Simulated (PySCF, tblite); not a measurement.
# C7H7O2−: a rotation path, then NMR shifts on frames

Aim: move C7H7O2− (`[O-]c1occc1C1CC1`) away from its starting geometry and see how NMR shifts follow the geometry.

Programs: tblite 0.8.0 and PySCF 2.14.0, with density-fitted response routines of our own. Each step states its level of theory. These are calculated values for one molecule in the gas phase, unless marked as measured. Atoms count from 0, in the outputs and in this text.

## 1. The starting structure

16 atoms, charge -1, multiplicity 1; geometry from: GFN2-xTB.

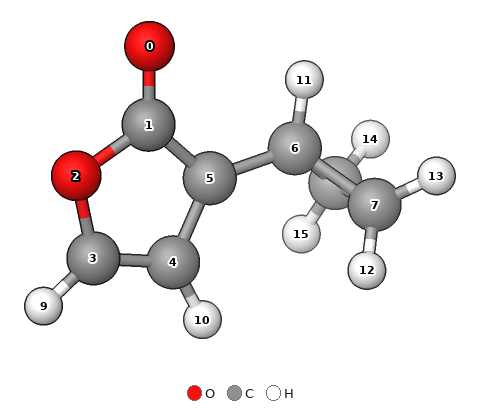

The starting geometry (oxygen red, carbon grey, hydrogen white), atoms numbered.

## 2. The rotation path with GFN2-xTB

What the job is given:

```
{"job": {"kind": "neb", "xc": "GFN2-xTB", "basis": "xTB", "atoms": [4, 5, 6, 8], "turn": 120}, "charge": -1, "multiplicity": 1}
O      1.494463     0.749396     2.638930
C      1.514489     0.592829     1.406261
O      2.686979     0.835063     0.685991
C      2.415089     0.583345    -0.634350
C      1.126237     0.192201    -0.789630
C      0.528097     0.190092     0.492633
C     -0.848218    -0.155573     0.866413
C     -2.023022     0.179378    -0.016967
C     -1.612326    -1.252848     0.171118
H      3.223401     0.720192    -1.329713
H      0.655704    -0.064953    -1.724898
H     -1.007043    -0.060822     1.935496
H     -1.819723     0.640246    -0.973304
H     -2.949405     0.511262     0.435387
H     -2.258492    -1.898870     0.752240
H     -1.133827    -1.751998    -0.659534
```

Method: GFN2-xTB climbing-image nudged elastic band, gas phase.

Started as:

```bash
$ OMP_NUM_THREADS=1 python probes_run.py task.json out
```

The driver reads the jobs from task.json and runs them one after another.

The program printed:

```text
image   E - E0 / eV
  0       0.0000
  1       0.0284
  2       0.0793
  3       0.1137
  4       0.1233
  5       0.1040
  6       0.0628
  7       0.0305
  8       0.0216
```

The final band, with the dihedral C4–C5–C6–C8:

```csv
image,dihedral (°),energy (eV),energy (kcal/mol)
0,36,0.000,0.0
1,57,0.028,0.7
2,78,0.079,1.8
3,100,0.114,2.6
4,121,0.123,2.8
5,142,0.104,2.4
6,163,0.063,1.4
7,183,0.030,0.7
8,207,0.022,0.5
```

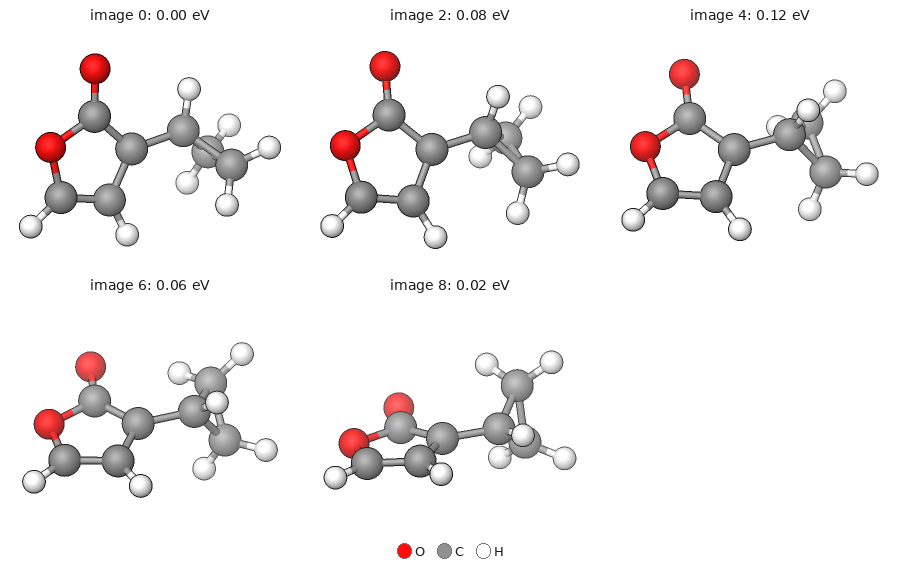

Images along the band.

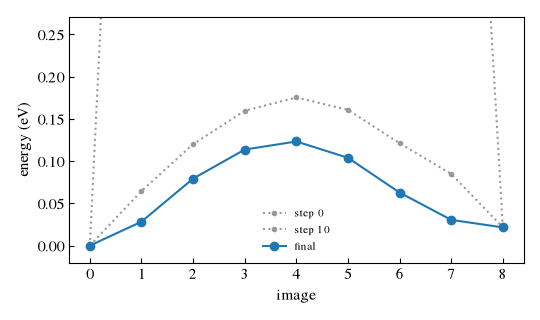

Energy along the band, early and final.

## 3. Nuclear shieldings: image 0, PBE0/pcSseg-1

What the job is given:

```
{"job": {"kind": "nmr", "xc": "PBE0", "basis": "pcSseg-1", "pop": false}, "charge": -1, "multiplicity": 1}
O      1.494500     0.749400     2.638900
C      1.514500     0.592800     1.406300
O      2.687000     0.835100     0.686000
C      2.415100     0.583300    -0.634400
C      1.126200     0.192200    -0.789600
C      0.528100     0.190100     0.492600
C     -0.848200    -0.155600     0.866400
C     -2.023000     0.179400    -0.017000
C     -1.612300    -1.252800     0.171100
H      3.223400     0.720200    -1.329700
H      0.655700    -0.065000    -1.724900
H     -1.007000    -0.060800     1.935500
H     -1.819700     0.640200    -0.973300
H     -2.949400     0.511300     0.435400
H     -2.258500    -1.898900     0.752200
H     -1.133800    -1.752000    -0.659500
```

With the program's defaults for keys left out, this is: GIAO PBE0/pcSseg-1 NMR shielding, non-relativistic, gas phase.

The program printed:

```text
coarse grid: 14120 points
cycle   1  E = -420.6023708839  dE =  1.811e+00  |g| = 9.423e-01  |ddm| = 3.900e+00
cycle   2  E = -420.2340655204  dE =  3.683e-01  |g| = 1.648e+00  |ddm| = 3.780e+00
cycle   3  E = -420.7683809670  dE = -5.343e-01  |g| = 3.409e-01  |ddm| = 3.023e+00
cycle   4  E = -420.7926193231  dE = -2.424e-02  |g| = 8.978e-02  |ddm| = 4.197e-01
cycle   5  E = -420.7937518852  dE = -1.133e-03  |g| = 3.815e-02  |ddm| = 7.613e-02
cycle   6  E = -420.7940355813  dE = -2.837e-04  |g| = 1.035e-02  |ddm| = 3.846e-02
cycle   7  E = -420.7940534056  dE = -1.782e-05  |g| = 4.742e-03  |ddm| = 1.407e-02
cycle   8  E = -420.7940588984  dE = -5.493e-06  |g| = 7.088e-04  |ddm| = 5.630e-03
final grid: 138480 points
cycle   9  E = -420.8697517243  dE = -2.847e-05  |g| = 1.394e-02  |ddm| = 4.044e-02
cycle  10  E = -420.8696856954  dE =  6.603e-05  |g| = 2.303e-02  |ddm| = 3.510e-02
cycle  11  E = -420.8697885856  dE = -1.029e-04  |g| = 2.414e-03  |ddm| = 2.538e-02
cycle  12  E = -420.8697898956  dE = -1.310e-06  |g| = 3.509e-04  |ddm| = 2.900e-03
cycle  13  E = -420.8697899147  dE = -1.903e-08  |g| = 1.874e-04  |ddm| = 5.048e-04
cycle  14  E = -420.8697899220  dE = -7.362e-09  |g| = 3.709e-05  |ddm| = 2.086e-04
cycle  15  E = -420.8697899222  dE = -2.104e-10  |g| = 1.890e-05  |ddm| = 4.510e-05
converged SCF energy = -420.8697899222

GIAO shielding tensors (ppm)
atom      isotropic    diamagn.    paramagn.     s11        s22        s33       span
  0 O       93.700     405.371    -311.670    -29.569     -5.354    316.024    345.592
  1 C       11.573     245.618    -234.045    -65.332     48.336     51.715    117.047
  2 O       52.929     404.745    -351.815   -107.732     72.231    194.289    302.021
  3 C       71.422     252.933    -181.512     10.069     92.693    111.503    101.433
  4 C       76.871     250.811    -173.940    -14.700     84.401    160.912    175.612
  5 C      108.226     254.850    -146.624     76.841    100.145    147.694     70.854
  6 C      174.845     243.034     -68.189    138.002    168.567    217.966     79.964
  7 C      177.472     252.686     -75.214    147.119    172.451    212.846     65.726
  8 C      177.462     252.855     -75.394    147.188    172.482    212.715     65.527
  9 H       25.753      31.474      -5.721     23.417     25.257     28.584      5.167
 10 H       26.337      33.247      -6.910     24.646     24.825     29.540      4.894
 11 H       29.690      31.521      -1.831     22.309     28.638     38.121     15.812
 12 H       31.921      32.334      -0.413     25.911     30.672     39.178     13.268
 13 H       31.549      31.301       0.248     25.435     27.864     41.348     15.913
 14 H       31.549      31.305       0.244     25.437     27.861     41.350     15.913
 15 H       31.917      32.337      -0.421     25.911     30.665     39.174     13.263
```

Run time: 67 s. Hardware: 1 thread, shared host.

Shifts follow as δ = σ(reference) − σ, with reference shieldings (ppm) from runs at the same level and on the same kind of geometry: 1H TMS 31.72, 13C TMS 186.9, 17O H2O 336.1. The references are single molecules in the gas phase, so shifts against H2O, NH3, PH3, H3PO4 or CFCl3 are not on the usual liquid scales and can be off by tens of ppm. Each atom is listed at this fixed geometry, with no averaging over motion; a spectrum would average atoms that exchange fast.

```csv
atoms,environment,σ (ppm),δ (ppm)
C1,substituted aromatic carbon next to the ring oxygen,11.6,175.4
C3,aromatic CH next to the ring oxygen,71.4,115.5
C4,aromatic CH,76.9,110.1
C5,substituted aromatic carbon,108.2,78.7
C6,three-membered-ring carbon,174.8,12.1
C8,three-membered-ring carbon,177.5,9.5
C7,three-membered-ring carbon,177.5,9.5
H9,hydrogen on an aromatic CH next to the ring oxygen,25.75,5.96
H10,hydrogen on an aromatic CH,26.34,5.38
H11,hydrogen on a three-membered-ring carbon,29.69,2.03
H13,hydrogen on a three-membered-ring carbon,31.55,0.17
H14,hydrogen on a three-membered-ring carbon,31.55,0.17
H15,hydrogen on a three-membered-ring carbon,31.92,-0.20
H12,hydrogen on a three-membered-ring carbon,31.92,-0.20
O2,aromatic ring oxygen,52.9,283.1
O0,oxygen bonded to C,93.7,242.4
```

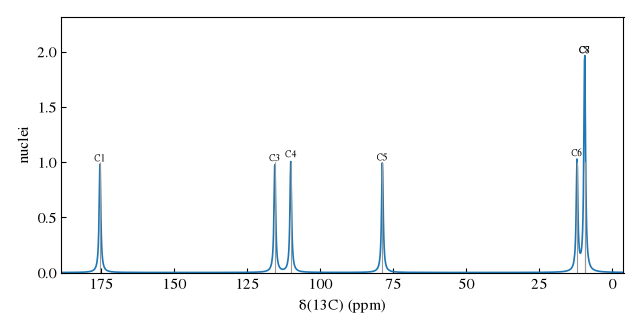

13C lines at the computed shifts, without couplings. Lines are broadened to a width of 0.66 ppm (Lorentzian).

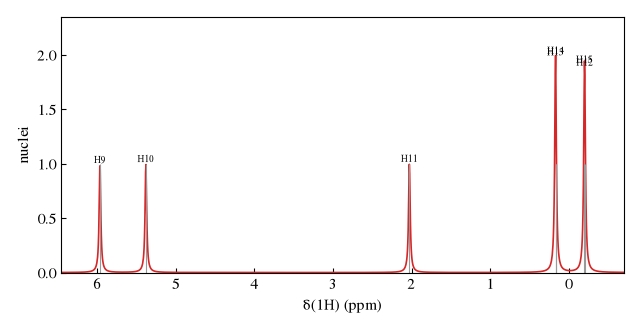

1H lines at the computed shifts, without couplings. Lines are broadened to a width of 0.02 ppm (Lorentzian).

Ring of atoms C1, O2, C3, C4, C5: NICS(0) -9.7, NICS(1) -6.9, NICS(1)zz -15.4 ppm (means of both faces).

Ring of atoms C6, C7, C8: NICS(0) -41.1, NICS(1) -7.5, NICS(1)zz -22.2 ppm (means of both faces).

In rings of three or four atoms NICS is ruled by the nearby σ bonds, so it says little on aromaticity.

## 4. Shielding tensors: image 2, PBE0/pcSseg-1

What the job is given:

```
{"job": {"kind": "nmr", "xc": "PBE0", "basis": "pcSseg-1", "pop": false}, "charge": -1, "multiplicity": 1}
O      1.617800    -0.048400     2.581400
C      1.573700     0.202000     1.365400
O      2.748600     0.484900     0.662900
C      2.396900     0.722200    -0.641100
C      1.056100     0.601900    -0.802200
C      0.504500     0.274200     0.458000
C     -0.907200     0.043300     0.809000
C     -1.977000    -0.013700    -0.240100
C     -1.597200    -1.265400     0.492900
H      3.193300     0.966800    -1.319800
H      0.525100     0.749100    -1.728600
H     -1.187300     0.477700     1.765700
H     -1.679500     0.068900    -1.275100
H     -2.943100     0.430600    -0.036600
H     -2.299400    -1.672700     1.209200
H     -1.032700    -2.012500    -0.044900
```

With the program's defaults for keys left out, this is: GIAO PBE0/pcSseg-1 NMR shielding, non-relativistic, gas phase.

The program printed:

```text
coarse grid: 14120 points
cycle   1  E = -420.6015238671  dE =  1.810e+00  |g| = 9.423e-01  |ddm| = 3.913e+00
cycle   2  E = -420.2368365542  dE =  3.647e-01  |g| = 1.643e+00  |ddm| = 3.936e+00
cycle   3  E = -420.7681488590  dE = -5.313e-01  |g| = 3.397e-01  |ddm| = 3.157e+00
cycle   4  E = -420.7920522748  dE = -2.390e-02  |g| = 9.009e-02  |ddm| = 4.233e-01
cycle   5  E = -420.7931811510  dE = -1.129e-03  |g| = 3.846e-02  |ddm| = 7.858e-02
cycle   6  E = -420.7934704863  dE = -2.893e-04  |g| = 1.041e-02  |ddm| = 3.978e-02
cycle   7  E = -420.7934888291  dE = -1.834e-05  |g| = 4.721e-03  |ddm| = 1.419e-02
cycle   8  E = -420.7934942483  dE = -5.419e-06  |g| = 7.300e-04  |ddm| = 5.759e-03
final grid: 138480 points
cycle   9  E = -420.8687520840  dE = -3.042e-05  |g| = 1.358e-02  |ddm| = 4.557e-02
cycle  10  E = -420.8686916083  dE =  6.048e-05  |g| = 2.220e-02  |ddm| = 3.472e-02
cycle  11  E = -420.8687872065  dE = -9.560e-05  |g| = 2.410e-03  |ddm| = 2.504e-02
cycle  12  E = -420.8687884913  dE = -1.285e-06  |g| = 3.336e-04  |ddm| = 2.888e-03
cycle  13  E = -420.8687885076  dE = -1.628e-08  |g| = 1.922e-04  |ddm| = 5.050e-04
cycle  14  E = -420.8687885150  dE = -7.409e-09  |g| = 3.996e-05  |ddm| = 2.097e-04
cycle  15  E = -420.8687885153  dE = -2.441e-10  |g| = 2.074e-05  |ddm| = 5.397e-05
converged SCF energy = -420.8687885153

GIAO shielding tensors (ppm)
atom      isotropic    diamagn.    paramagn.     s11        s22        s33       span
  0 O       81.070     405.278    -324.208    -64.835     -8.725    316.770    381.605
  1 C       11.105     245.819    -234.714    -68.508     48.873     52.951    121.459
  2 O       48.662     405.119    -356.457   -115.734     73.596    188.124    303.859
  3 C       72.552     252.956    -180.404     11.838     94.034    111.785     99.946
  4 C       73.542     249.767    -176.225    -17.268     84.386    153.508    170.776
  5 C      108.412     255.441    -147.029     76.003    100.129    149.104     73.101
  6 C      174.085     242.931     -68.847    140.858    163.504    217.891     77.033
  7 C      183.190     252.796     -69.606    157.997    176.503    215.070     57.073
  8 C      175.328     252.936     -77.607    140.103    172.498    213.384     73.281
  9 H       25.833      31.541      -5.708     23.500     25.350     28.649      5.149
 10 H       26.142      33.244      -7.102     24.351     24.881     29.195      4.844
 11 H       29.783      30.858      -1.075     22.525     28.191     38.632     16.107
 12 H       31.453      32.929      -1.476     25.174     29.667     39.517     14.343
 13 H       31.618      30.956       0.662     25.251     27.905     41.698     16.447
 14 H       31.623      31.620       0.002     26.219     27.187     41.462     15.242
 15 H       32.225      32.134       0.092     26.870     30.442     39.364     12.494
```

Wall time 72 s (1 thread, shared host).

Key values: δ C1 175.8, C3 114.4, C4 113.4, C5 78.5, H9 5.88, H10 5.57 ppm.

(Part 1 of 2 ends here.)
